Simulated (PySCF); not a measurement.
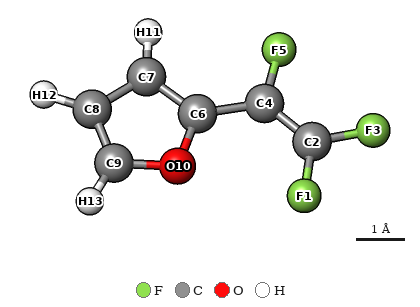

Fig. 1: The structure (ball-and-stick view, seen at an oblique angle; atoms are numbered from 1 in the order of the input).

## NMR shielding calculation of C₆H₃F₃O

The run: NMR shielding calculation of C₆H₃F₃O. Method and program: GIAO PBE0/pcSseg-1 NMR shielding, non-relativistic, gas phase (PySCF 2.14.0).

The run did not end well. The geometry comes from this level: GFN2-xTB.

Input:
```
{"job": {"kind": "nmr", "xc": "PBE0", "basis": "pcSseg-1", "pop": true, "scf": {"max_cycle": 8, "aux": "cc-pvdz-ri"}}, "charge": 0, "multiplicity": 1}
F     -2.188491    -0.346829    -1.809744
C     -2.415881     0.116398    -0.590536
F     -3.705366     0.356542    -0.406832
C     -1.462153     0.314990     0.326293
F     -1.829786     0.792150     1.530912
C     -0.050015     0.069102     0.169947
C      0.976689     0.246697     1.066594
C      2.149659    -0.152370     0.392574
C      1.754126    -0.539420    -0.853478
O      0.428606    -0.409477    -0.997897
H      0.889443     0.613859     2.068074
H      3.146104    -0.151233     0.782811
H      2.302676    -0.909921    -1.696447
```

The first line tells a small driver script what to run in PySCF; the rest is the geometry in Å.

Command:
```bash
OMP_NUM_THREADS=1 python <driver script> task.json out
```

Output:
```
final grid: 129384 points
cycle   1  E = -604.3240810015  dE =  2.125e+00  |g| = 8.523e-01  |ddm| = 3.648e+00
cycle   2  E = -604.1204065127  dE =  2.037e-01  |g| = 1.362e+00  |ddm| = 1.582e+00
cycle   3  E = -604.4565459668  dE = -3.361e-01  |g| = 1.080e-01  |ddm| = 1.058e+00
cycle   4  E = -604.4576187284  dE = -1.073e-03  |g| = 8.442e-02  |ddm| = 1.530e-01
cycle   5  E = -604.4589359077  dE = -1.317e-03  |g| = 1.403e-02  |ddm| = 6.627e-02
cycle   6  E = -604.4589594145  dE = -2.351e-05  |g| = 8.193e-03  |ddm| = 1.516e-02
cycle   7  E = -604.4589754732  dE = -1.606e-05  |g| = 8.938e-04  |ddm| = 7.483e-03
cycle   8  E = -604.4589756468  dE = -1.735e-07  |g| = 4.190e-04  |ddm| = 1.128e-03
SCF not converged, last energy = -604.4589756468
```

What the run reported:

```json
{"quantity": "outcome", "value": "not converged"}
{"quantity": "total energy", "value": "−604.458976 hartree"}
{"quantity": "HOMO", "value": "−6.39 eV"}
{"quantity": "LUMO", "value": "−1.01 eV"}
{"quantity": "dipole moment", "value": "2.22 D"}
{"quantity": "hardware", "value": "1 CPU thread, shared host"}
{"quantity": "wall time", "value": "7.3 s"}
{"quantity": "peak memory", "value": "0.65 GiB"}
```

What went wrong:

Some settings of this run were drawn to be unusual or wrong. The run did not converge. At least one of its steps failed, so the values that rest on that step are not results.

Hardware used: one thread of Arm Neoverse V2. The machine was shared with other jobs.
